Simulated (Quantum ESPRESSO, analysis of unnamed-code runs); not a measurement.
# C (Fd-3m):NV, the line between charges 0/−1 (Quantum ESPRESSO), part 2 of 2

How strongly does a change of charge (0/−1) at NV couple to the lattice of C (Fd-3m)? Model: a cell of 216 host atoms with 1 site emptied and 1 N put on a site of the host.

Quantum ESPRESSO 7.5; Quantum ESPRESSO plane-wave DFT, PBE, GBRV 1.5 PBE potentials; two charge states of a defect supercell and the line between their minima.

So far: Starting point; Relaxation at charge 0.

### Step 3. Relaxation at charge −1

Level of this step: Quantum ESPRESSO plane-wave DFT, PBE, GBRV 1.5 PBE potentials; relaxation of all atoms of a defect supercell at fixed charge in a uniform background (Quantum ESPRESSO).

The state with one electron more starts from the ideal cell with other random displacements.

File pw.in:

```
&CONTROL
  calculation = 'relax'
  prefix = 'pwscf'
  outdir = './tmp'
  pseudo_dir = './pseudo'
  tprnfor = .true.
  disk_io = 'low'
  nstep = 90
  forc_conv_thr = 0.00047
  etot_conv_thr = 0.0001
/
&SYSTEM
  ibrav = 0
  A = 10.71283826
  nat = 215
  ntyp = 2
  ecutwfc = 45
  ecutrho = 360
  nbnd = 440
  occupations = 'smearing'
  smearing = 'fd'
  degauss = 0.00073499
  nspin = 2
  starting_magnetization(1) = 0.125
  starting_magnetization(2) = 0.1
  tot_magnetization = 2
  tot_charge = -1
  nosym = .true.
/
&ELECTRONS
  conv_thr = 2d-07
  electron_maxstep = 100
  mixing_beta = 0.3
/
&IONS
  ion_dynamics = 'bfgs'
/
ATOMIC_SPECIES
C     12.0110 c_pbe_v1.2.uspp.F.UPF
N     14.0070 n_pbe_v1.2.uspp.F.UPF
CELL_PARAMETERS alat
   1.0000000001    0.0000000000    0.0000000000
   0.0000000000    1.0000000001    0.0000000000
   0.0000000000    0.0000000000    1.0000000001
ATOMIC_POSITIONS alat
C      0.0006916516    0.0006905418   -0.0006657139
C      0.0014407085    0.1663306773    0.1682018835
[... 75 atom lines left out ...]
C      0.4178818930    0.2529351043    0.2510822192
[... 26 atom lines left out ...]
N      0.3321777516    0.3344652597    0.3328878716
C      0.3359317810    0.5023809379    0.4972637347
C      0.4986434040    0.3342634971    0.5011059636
C      0.5010313293    0.4999007752    0.3339705886
[... 1 atom line left out ...]
C      0.5801696098    0.4175540975    0.5818854641
[... 104 atom lines left out ...]
C      0.9187904331    0.9168974187    0.7479199369
K_POINTS gamma
```

Launch:

```bash
OMP_NUM_THREADS=1 mpirun -n 8 pw.x -in pw.in > pw.out
```

The log of the run:

```text
[shortened: banners, details of potentials and solvers, and blank lines are left out]
[banner, memory and clock lines left out]
     gamma-point specific algorithms are used
     one sub-group per band group will be used
     bravais-lattice index     =            0
     lattice parameter (alat)  =      20.2443  a.u.
     unit-cell volume          =    8296.7928 (a.u.)^3
     number of atoms/cell      =          215
     number of atomic types    =            2
     number of electrons       =       862.00 (up: 432.00, down: 430.00)
     number of Kohn-Sham states=          440
     kinetic-energy cutoff     =      45.0000  Ry
     charge density cutoff     =     360.0000  Ry
     scf convergence threshold =      2.0E-07
     mixing beta               =       0.3000
     number of iterations used =            8  plain     mixing
     energy convergence thresh.=      1.0E-04
     force convergence thresh. =      4.7E-04
     Exchange-correlation= SLA  PW   PBE  PBE
                           (   1   4   3   4   0   0   0)
     nstep                     =           90
     crystal axes: (cart. coord. in units of alat)
               a(1) = (   1.000000   0.000000   0.000000 )
               a(2) = (   0.000000   1.000000   0.000000 )
               a(3) = (   0.000000   0.000000   1.000000 )
     PseudoPot. # 1 for C  read from file:
     c_pbe_v1.2.uspp.F.UPF
     Pseudo is Ultrasoft + core correction, Zval =  4.0
     PseudoPot. # 2 for N  read from file:
     n_pbe_v1.2.uspp.F.UPF
     Pseudo is Ultrasoft + core correction, Zval =  5.0
     atomic species   valence    mass     pseudopotential
     C                 4.00    12.01100     C ( 1.00)
[...]
number of scf cycles    =   8
     number of bfgs steps    =   7
     energy             old  =   -2475.3838641344 Ry
     energy             new  =   -2475.3839701721 Ry
     CASE: energy            _new < energy            _old
     new trust radius        =       0.0024003979 bohr
[...]
ATOMIC_POSITIONS (alat)
C                0.0000314094       -0.0001821859       -0.0001288378
[...]
Self-consistent Calculation
     iteration #  1     ecut=    45.00 Ry     beta= 0.30
     total energy              =   -2475.38401015 Ry
     estimated scf accuracy    <       0.00001352 Ry
     total magnetization       =     2.00 Bohr mag/cell
[...]
iteration #  7     ecut=    45.00 Ry     beta= 0.30
[...]
k = 0.0000 0.0000 0.0000 ( 21190 PWs)   bands (ev):
    -8.2671  -7.4433  -7.2603  -7.2602  -7.2170  -7.2170  -7.1321  -6.6041
[...]
k = 0.0000 0.0000 0.0000 ( 21190 PWs)   bands (ev):
    -8.2620  -7.4402  -7.2577  -7.2576  -7.2100  -7.2099  -7.1207  -6.6007
[...]
the spin up/dw Fermi energies are    16.4163   14.7641 ev
!    total energy              =   -2475.38400986 Ry
     estimated scf accuracy    <          3.3E-10 Ry
[...]
total magnetization       =     2.00 Bohr mag/cell
     absolute magnetization    =     2.27 Bohr mag/cell
     convergence has been achieved in   7 iterations
     Forces acting on atoms (cartesian axes, Ry/au):
     atom    1 type  1   force =    -0.00013549   -0.00003379   -0.00010342
[...]
Total force =     0.003897     Total SCF correction =     0.000039
[...]
bfgs converged in   9 scf cycles and   8 bfgs steps
[...]
End of BFGS Geometry Optimization
     Final energy             =   -2475.3840098577 Ry
[...]
ATOMIC_POSITIONS (alat)
C                0.0000314094       -0.0001821859       -0.0001288378
```

The steps of the relaxation:

```csv
step,energy less that of the first step (eV)
0,0.0000
1,-3.1935
2,-3.6533
3,-3.7674
4,-3.7953
5,-3.8031
6,-3.8062
7,-3.8076
8,-3.8082
```

The atoms that moved most (Å):

```csv
atom,dx,dy,dz,length
N105,-0.072,-0.099,-0.081,0.147
C106,-0.067,0.040,0.095,0.123
C107,0.082,-0.051,0.054,0.111
C108,0.056,0.066,-0.048,0.099
C78,-0.055,-0.031,-0.011,0.064
C7,-0.022,-0.043,-0.035,0.059
C31,0.025,-0.048,0.002,0.055
C145,0.020,-0.018,0.040,0.049
```

Levels next to the filling edge at the end (bands from 1, the run's own zero):

```csv
spin,band,energy (eV),filled by count
up,428,13.021,yes
up,429,13.021,yes
up,430,13.890,yes
up,431,15.008,yes
up,432,15.008,yes
up,433,17.317,no
up,434,17.317,no
up,435,17.335,no
up,436,17.370,no
up,437,17.370,no
down,426,12.199,yes
down,427,13.049,yes
down,428,13.061,yes
down,429,13.061,yes
down,430,14.449,yes
down,431,16.324,no
down,432,16.324,no
down,433,17.321,no
down,434,17.321,no
down,435,17.346,no
```

First to last step the energy falls by 3.808 eV; the largest move, 0.15 Å, is that of N105.

### Step 4. Single points along the line

The straight line between the two minima reduces the change of structure to one coordinate; points past both ends test how harmonic the wells are.

R(λ) = R₀ + λ (R₁ − R₀), centre of mass held: λ = 0 is the minimum of charge −1, λ = 1 that of charge 0. One of the runs, charge 0 at λ = 0:

File pw.in:

```
&CONTROL
  calculation = 'scf'
  prefix = 'pwscf'
  outdir = './tmp'
  pseudo_dir = './pseudo'
  tprnfor = .true.
  disk_io = 'low'
/
&SYSTEM
  ibrav = 0
  A = 10.71283826
  nat = 215
  ntyp = 2
  ecutwfc = 45
  ecutrho = 360
  nbnd = 439
  occupations = 'smearing'
  smearing = 'fd'
  degauss = 0.00073499
  nspin = 2
  starting_magnetization(1) = 0.125
  starting_magnetization(2) = 0.1
  tot_magnetization = 1
  nosym = .true.
/
&ELECTRONS
  conv_thr = 2d-07
  electron_maxstep = 100
  mixing_beta = 0.3
  startingpot = 'file'
  startingwfc = 'file'
/
ATOMIC_SPECIES
C     12.0110 c_pbe_v1.2.uspp.F.UPF
N     14.0070 n_pbe_v1.2.uspp.F.UPF
CELL_PARAMETERS alat
   1.0000000001    0.0000000000    0.0000000000
   0.0000000000    1.0000000001    0.0000000000
   0.0000000000    0.0000000000    1.0000000001
ATOMIC_POSITIONS alat
C      0.0000314094   -0.0001821859   -0.0001288378
C     -0.0003433675    0.1663187742    0.1664149465
[... 36 atom lines left out ...]
C      0.2519309616    0.4176242258    0.5819980037
C      0.2519093234    0.5819792407    0.4176368985
[... 64 atom lines left out ...]
N      0.3254621109    0.3252441973    0.3252912930
C      0.3296690561    0.5061065300    0.5061147641
C      0.5063381326    0.3294662880    0.5061524716
C      0.5062771610    0.5060889222    0.3294629988
[... 106 atom lines left out ...]
C      0.9168138407    0.9166149162    0.7499057489
K_POINTS gamma
```

The log of the run:

```text
[shortened: banners, details of potentials and solvers, and blank lines are left out]
[banner, memory and clock lines left out]
     gamma-point specific algorithms are used
     one sub-group per band group will be used
     bravais-lattice index     =            0
     lattice parameter (alat)  =      20.2443  a.u.
     unit-cell volume          =    8296.7928 (a.u.)^3
     number of atoms/cell      =          215
     number of atomic types    =            2
     number of electrons       =       861.00 (up: 431.00, down: 430.00)
     number of Kohn-Sham states=          439
     kinetic-energy cutoff     =      45.0000  Ry
     charge density cutoff     =     360.0000  Ry
     scf convergence threshold =      2.0E-07
     mixing beta               =       0.3000
     number of iterations used =            8  plain     mixing
     Exchange-correlation= SLA  PW   PBE  PBE
                           (   1   4   3   4   0   0   0)
     crystal axes: (cart. coord. in units of alat)
[...]
total energy              =   -2476.40150897 Ry
     estimated scf accuracy    <       0.43626642 Ry
     total magnetization       =     1.00 Bohr mag/cell
[...]
iteration # 12     ecut=    45.00 Ry     beta= 0.30
[...]
k = 0.0000 0.0000 0.0000 ( 21190 PWs)   bands (ev):
    -8.2401  -7.4727  -7.2115  -7.2114  -7.2006  -7.1915  -7.1248  -6.6052
[...]
k = 0.0000 0.0000 0.0000 ( 21190 PWs)   bands (ev):
    -8.2361  -7.4669  -7.2122  -7.2099  -7.2022  -7.1811  -7.1149  -6.6004
[...]
the spin up/dw Fermi energies are    14.7144   14.7144 ev
!    total energy              =   -2476.47887335 Ry
     estimated scf accuracy    <       0.00000005 Ry
[...]
total magnetization       =     1.00 Bohr mag/cell
     absolute magnetization    =     2.23 Bohr mag/cell
     convergence has been achieved in  12 iterations
     Forces acting on atoms (cartesian axes, Ry/au):
     atom    1 type  1   force =    -0.00005056    0.00005071   -0.00026726
[...]
Total force =     0.095187     Total SCF correction =     0.000232
```

Energies over each state's relaxed minimum (eV):

```csv
λ,Q (amu½ Å),charge 0,charge −1
-0.5,-0.160,0.1823,0.0194
0,0.000,0.0813,0.0000
0.33,0.105,0.0367,0.0080
0.67,0.214,0.0090,0.0336
1,0.319,0.0000,0.0751
1.5,0.479,0.0197,0.1694
```

### Step 5. Configuration-coordinate diagram

Each curve is fitted by a parabola E = ½ Ω² Q² through its minimum; S = relaxation energy / ħΩ.

ΔQ = 0.319 amu½ Å, ΔR = 0.092 Å, modal mass 12.1 amu.

```csv
state,ħΩ (meV),relaxation energy (eV),S,largest miss (meV)
charge 0,81.6,0.081,1.00,0.6
charge −1,78.6,0.075,0.96,0.6
```

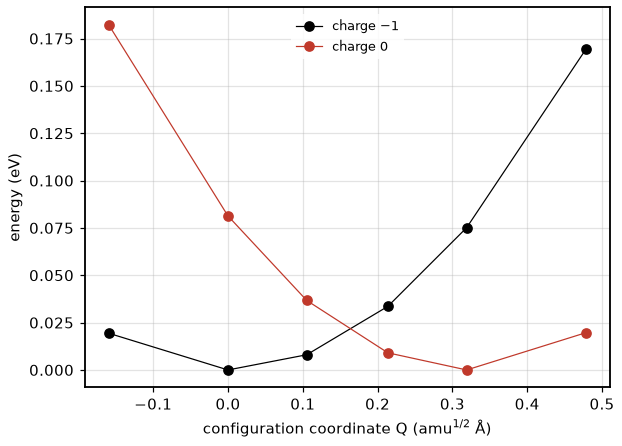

The computed points of both states, each from its own minimum.

### Step 6. Outcome

* ΔQ: 0.32 amu½ Å
* relaxation energy of charge 0: 0.08 eV
* relaxation energy of charge minus 1: 0.08 eV
* Huang–Rhys factor of charge minus 1: 1.0

In words: The change of charge moves the atoms by ΔQ = 0.32 amu½ Å, and the cell's lattice takes up 0.08 eV (charge 0) and 0.08 eV (charge −1). From the minimum of charge −1 to that of charge 0 the largest moves are about 0.04 Å, by 2 C atoms, 1.6 Å from the defect's centre. These are differences at fixed charge from uncorrected cell energies; ions beyond the cell can't answer, so in an ionic host they are too small. A state holds opposite spins on neighbouring atoms (absolute moment well over the net one), so it is no pure spin state, and other spins weren't tried. No level is placed here, since that needs the host's edges and a correction. Limits: one start from small random displacements, which can miss a deeper distorted minimum; one cell of 215 atoms at the zone centre, images 10.7 Å apart; that one point can miss the host's band edges, so a level near an edge may be bound by the sampling alone; PBE makes the gap too small and tends to spread out bound carriers.

[Logs are printed without paths, hosts, clocks, repeated set-up lines and the standing remarks that a program may print on its own settings, such as how far it seeks lower states.]

[Hosts, paths, dates, database ids (printed as entryN), source tags and the programs' standing remarks are cut or masked in the printed files.]
